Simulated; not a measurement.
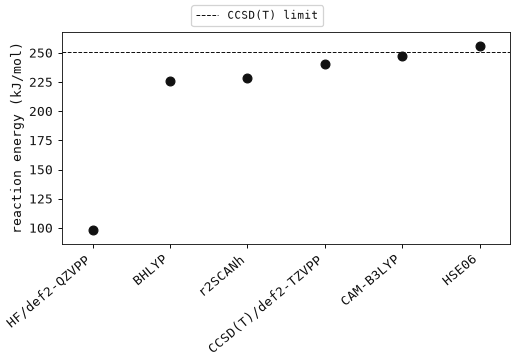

Electronic reaction energy of CH₅FOSi (OC[SiH2]F) → CH₂ ([CH2]) [triplet] + SiH₃OF (O[SiH2]F) (SMILES in brackets) at several levels (functionals in def2-TZVPP unless a basis is named), isolated molecules at PBE0-D4 triple-zeta geometries, minima by their frequencies, no zero-point or thermal terms. The line is frozen-core CCSD(T) at the basis limit (MP2 extrapolated from triple and quadruple zeta, plus CCSD(T) less MP2 in a smaller set). The distance of CCSD(T)/def2-TZVPP to the limit includes basis error. The limit lies 10.2 kJ/mol from CCSD(T)/def2-TZVPP, so the line itself is uncertain by a part of that.

### What do zero-point energy and temperature add?

Zero-point change −27.3 kJ/mol; at 298.15 K and 1 bar the CCSD(T) limit plus thermal terms gives an enthalpy of reaction of 229.5 and a free energy of 182.6 kJ/mol (harmonic PBE0-D4 modes, ideal gas).

### Give the values.

```csv
level,kJ/mol,less CCSD(T) limit
HF/def2-QZVPP,98.6,−152.1
BHLYP,225.5,−25.2
r2SCANh,228.7,−22.0
CCSD(T)/def2-TZVPP,240.5,−10.2
CAM-B3LYP,247.4,−3.3
HSE06,255.6,4.8
CCSD(T) limit,250.7,0.0
```

Note: one conformer of each flexible molecule; other spin states of the triplet species weren't compared here.
